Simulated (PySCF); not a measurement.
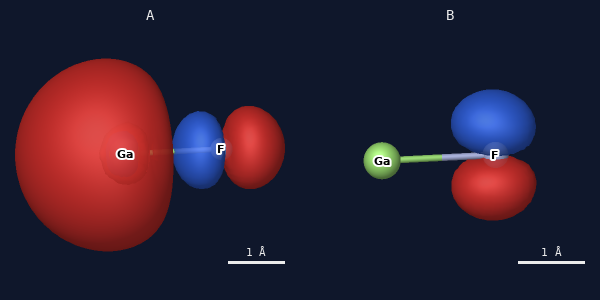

Figure 1: GaF. Two frontier orbitals, each drawn at the value that holds 80 % of its norm (red and blue are the two phases), in no order; of a degenerate pair one member is drawn.

All numbers below come from PBE0/def2-TZVPP, non-relativistic Hamiltonian with scalar-relativistic core potentials where named, at a bond length of 1.792 Å in PySCF 2.14.0.

**Name the orbitals and rank them from lowest to highest energy.**

Orbital B: π, occupied, −10.44 eV; mainly on F (95 %).
Orbital A: σ, occupied, −7.80 eV; mainly on Ga (80 %).
